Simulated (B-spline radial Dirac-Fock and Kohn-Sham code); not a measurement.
The mendelevium atom, configuration [Rn] 5f12 6d1 7s2, which is not the ground configuration. Method: the spherical Dirac–Fock density (average of configuration) (computed with a B-spline radial code).

Predict the main features of the following plot. The X-ray form factor f against Q.

f starts at 101, the number of electrons, falls to half near Q = 8.76 Å⁻¹, and is 61.1 at Q = 6.28 Å⁻¹ and 39.7 at Q = 12.6 Å⁻¹. The initial fall is set by Σ⟨r²⟩ = 93.4 bohr².

The computed plot:

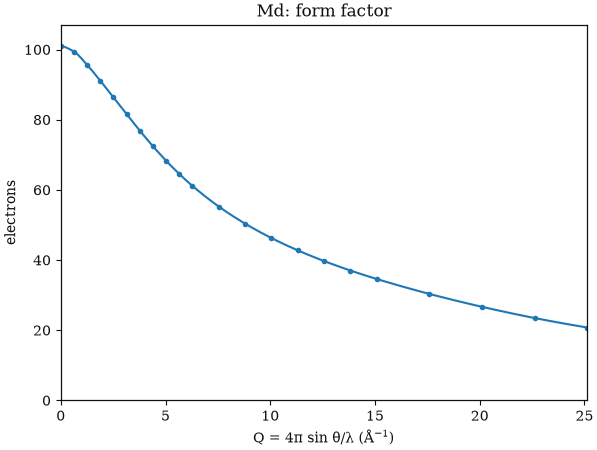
